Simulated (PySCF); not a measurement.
## Run report: PtSe, single-point calculation

- system: PtSe (Fm-3m, 2 atoms in the cell)
- method: Kohn-Sham DFT of a periodic cell in Gaussian orbitals, PBE, DZVP-MOLOPT-SR/GTH-PBE, no spin polarisation (PySCF 2.14.0)

The structure was built on a prototype by a generator; it need not be a known phase. Its volume is 1.04 times that of the source entry. It belongs to a series of runs on one base structure; here: volume scaled by 1.04.

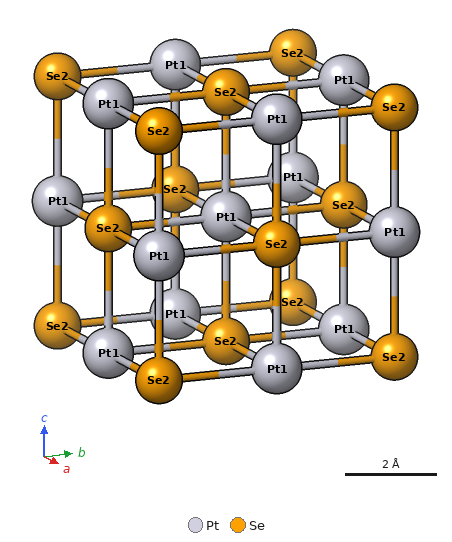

Fig. 1: The input geometry (ball-and-stick view of the cell 4 times as large as that of the calculation, set on its symmetry axes, seen slightly off an axis; atoms are numbered from 1 in the order of the input). An atom can appear more than once, as a periodic image. Near neighbours in the periodic cell (some may lie outside the picture): Pt has 6 Se at 2.84 Å; Se has 6 Pt at 2.84 Å.

Input file:
```python
import json
import numpy as np
from pyscf.pbc import gto, scf, dft, df

cell = gto.Cell()
cell.basis = {'Pt': 'DZVP-MOLOPT-SR-GTH-q18', 'Se': 'DZVP-MOLOPT-SR-GTH-q6'}
cell.pseudo = {'Pt': 'GTH-PBE-q18', 'Se': 'GTH-PBE-q6'}
cell.fromfile('POSCAR', format='poscar')
cell.ke_cutoff = 108  # hartree
cell.exp_to_discard = 0.02
cell.precision = 1e-08
cell.space_group_symmetry = True
cell.symmorphic = False
cell.max_memory = 5040  # MB
cell.verbose = 4
cell.build()

res = {}
kpts = cell.make_kpts([3, 3, 3], space_group_symmetry=True, time_reversal_symmetry=True)
cell.space_group_symmetry = False  # the mesh holds the operations; no search on the supercells of the integral code
mf = dft.KRKS(cell, kpts, xc='pbe')
mf = mf.multigrid_numint()
mf = mf.smearing(sigma=0.00183747, method='fermi')  # hartree
mf.conv_tol = 1e-07
mf.max_cycle = 60

mf.kernel()
res.update(converged=bool(mf.converged), e_tot=mf.e_tot, nelec=cell.nelectron, nao=cell.nao, mesh=list(map(int, cell.mesh)), a=cell.lattice_vectors().tolist(), coords=cell.atom_coords().tolist(),
           mo_energy=[np.real(x).tolist() for x in mf.mo_energy], mo_occ=[np.real(x).tolist() for x in mf.mo_occ])
res.update(e_free=mf.e_free, e_zero=mf.e_zero)
res.update(kpts=kpts.kpts_scaled_ibz.tolist(), weights=kpts.weights_ibz.tolist())
res['parts'] = {k: float(np.real(v)) for k, v in mf.scf_summary.items() if np.isscalar(v)}
json.dump(res, open('results.json', 'w'))
if not mf.converged:
    raise SystemExit('SCF not converged')

print('levels (eV)')
for i, kp in enumerate(res['kpts'][:40]):
    print('k %7.4f %7.4f %7.4f  ' % tuple(kp), ' '.join('%.3f' % (x * 27.211386) for x in res['mo_energy'][i][:17]))

mf = mf.to_khf()  # unfold to the whole mesh
kpts = mf.kpts
# Mulliken populations
dm, s = np.asarray(mf.make_rdm1()), np.asarray(mf.get_ovlp())
sites = cell.aoslice_by_atom()[:, 2:]
tot = np.einsum('kij,kji->i', dm, s).real / len(kpts)
res['mulliken'] = [cell.atom_charge(i) - tot[a0:a1].sum() for i, (a0, a1) in enumerate(sites)]
print('Mulliken charges', np.round(res['mulliken'], 5))
res['done'] = True
json.dump(res, open('results.json', 'w'))
```

File POSCAR:
```
PtSe
1.0
    0.0000000000      2.8352365521      2.8352365521
    2.8352365521      0.0000000000      2.8352365521
    2.8352365521      2.8352365521      0.0000000000
Pt Se
1 1
Direct
    0.5000000000      0.5000000000      0.5000000000
    0.0000000000      0.0000000000      0.0000000000
```

Hardware: 4 threads of Arm Neoverse V2, 24 GiB of memory available, shared host.

Launched with:
```bash
OMP_NUM_THREADS=4 python -u run.py > log
```

The program's output:
```
Discarded 0 diffused primitive functions, 0 contracted functions
time reversal: False
k-points in IBZ                         weights
  0:  0.000000,  0.000000,  0.000000    1/27
  1:  0.666667,  0.666667,  0.000000    6/27
  2:  0.666667,  0.666667,  0.333333    12/27
  3:  0.666667,  0.666667,  0.666667    8/27

******** <class 'pyscf.pbc.scf.smearing.SmearingKsymAdaptedKRKS'> ********
method = SmearingKsymAdaptedKRKS
initial guess = minao
damping factor = 0
level_shift factor = 0
DIIS = <class 'pyscf.scf.diis.CDIIS'>
diis_start_cycle = 1
diis_space = 8
diis_damp = 0
SCF conv_tol = 1e-07
SCF conv_tol_grad = None
SCF max_cycles = 60
direct_scf = True
direct_scf_tol = 1e-13

******** PBC SCF flags ********
N kpts (BZ) = 27
N kpts (IBZ) = 4
Exchange divergence treatment (exxdiv) = ewald
    madelung (= occupied orbital energy shift) = 0.14262211049229842
    Total energy shift due to Ewald probe charge = -1/2 * Nelec*madelung = -1.71146532591
DF object = <pyscf.pbc.df.fft.FFTDF object>
XC functionals = pbe
small_rho_cutoff = 0
Uniform grid, mesh = [37 37 37]
Set gradient conv threshold to 0.000316228
nelec by numeric integration = 24.000000000379732
init E= -126.787761499449
    sigma = 0.00183747  Optimized mu = 0.383977319161  entropy = 0.257640279027
nelec by numeric integration = 24.000000000024624
    Total E(T) = -129.436265415681  Free energy = -129.436738821964  E0 = -129.436502118823
cycle= 1 E= -129.436265415681  delta_E= -2.65  |g|=  1.1  |ddm|= 8.49
    sigma = 0.00183747  Optimized mu = 0.522099616115  entropy = 0.124920821504
nelec by numeric integration = 23.999999999955673
    Total E(T) = -127.860248541241  Free energy = -127.860478079503  E0 = -127.860363310372
cycle= 2 E= -127.860248541241  delta_E= 1.58  |g|= 3.55  |ddm|= 7.98
    sigma = 0.00183747  Optimized mu = 0.393411257759  entropy = 0.0160548496391
nelec by numeric integration = 24.000000000023757
    Total E(T) = -129.608730342102  Free energy = -129.608759842406  E0 = -129.608745092254
cycle= 3 E= -129.608730342102  delta_E= -1.75  |g|= 0.0482  |ddm|=  5.5
    sigma = 0.00183747  Optimized mu = 0.389854474343  entropy = 0.0280762407716
nelec by numeric integration = 24.00000000002317
    Total E(T) = -129.608238875296  Free energy = -129.608290464546  E0 = -129.608264669921
cycle= 4 E= -129.608238875296  delta_E= 0.000491  |g|= 0.0797  |ddm|= 0.277
    sigma = 0.00183747  Optimized mu = 0.390683447177  entropy = 0.0289901087229
nelec by numeric integration = 24.00000000002372
    Total E(T) = -129.60917105959  Free energy = -129.609224328045  E0 = -129.609197693818
cycle= 5 E= -129.60917105959  delta_E= -0.000932  |g|= 0.00642  |ddm|= 0.136
    sigma = 0.00183747  Optimized mu = 0.390587534129  entropy = 0.0296236940588
nelec by numeric integration = 24.000000000023782
    Total E(T) = -129.609175803129  Free energy = -129.609230235778  E0 = -129.609203019454
cycle= 6 E= -129.609175803129  delta_E= -4.74e-06  |g|= 0.000447  |ddm|= 0.0112
    sigma = 0.00183747  Optimized mu = 0.390609639087  entropy = 0.0295349136679
nelec by numeric integration = 24.000000000023785
    Total E(T) = -129.609175998959  Free energy = -129.609230268476  E0 = -129.609203133718
cycle= 7 E= -129.609175998959  delta_E= -1.96e-07  |g|= 9.54e-06  |ddm|= 0.000977
    sigma = 0.00183747  Optimized mu = 0.390609326448  entropy = 0.0295368616698
nelec by numeric integration = 24.00000000002377
    Total E(T) = -129.609175995394  Free energy = -129.609230268491  E0 = -129.609203131943
cycle= 8 E= -129.609175995394  delta_E= 3.56e-09  |g|= 2.61e-07  |ddm|= 2.08e-05
    sigma = 0.00183747  Optimized mu = 0.390609342377  entropy = 0.0295367373067
nelec by numeric integration = 24.00000000002377
    Total E(T) = -129.609175995623  Free energy = -129.609230268492  E0 = -129.609203132057
Extra cycle  E= -129.609175995623  delta_E= -2.29e-10  |g|= 8.82e-07  |ddm|= 1.91e-06
converged SCF energy = -129.609175995623
levels (eV)
k  0.0000  0.0000  0.0000   -86.977 -41.883 -41.882 -41.882 -3.609 7.937 7.937 8.011 8.011 8.011 8.964 8.964 8.964 10.464 21.031 21.031 21.031
k  0.6667  0.6667  0.0000   -86.981 -41.885 -41.884 -41.884 -2.916 5.346 7.563 7.563 7.576 8.173 9.242 9.242 9.454 11.931 18.603 18.763 21.241
k  0.6667  0.6667  0.3333   -86.982 -41.886 -41.885 -41.884 -2.658 5.192 6.149 6.319 8.452 8.692 8.956 9.220 10.920 13.303 17.366 19.013 19.195
k  0.6667  0.6667  0.6667   -86.980 -41.886 -41.883 -41.883 -2.958 4.974 6.329 6.329 8.483 8.483 8.762 11.478 11.478 14.139 17.008 17.809 17.809
Mulliken charges [-0.26748  0.26748]
```

Key numbers:

```json
{"quantity": "outcome", "value": "converged"}
{"quantity": "space group (tolerance 0.01 Å)", "value": "Fm-3m (225)"}
{"quantity": "electrons treated", "value": "24"}
{"quantity": "free energy", "value": "−3526.8468 eV"}
{"quantity": "total energy", "value": "−3526.8453 eV"}
{"quantity": "Fermi energy", "value": "10.629 eV"}
{"quantity": "gap on the k-point mesh", "value": "none (metallic)"}
{"quantity": "wall time", "value": "2.4 min (CPU time 9.6 min)"}
{"quantity": "peak memory", "value": "0.63 GiB"}
```

Remarks:

Points of doubt noted for this run: coarse mesh. Spin–orbit coupling is left out, which matters for Pt. The k-point mesh is coarse for a cell of this size, so the results may not be converged.
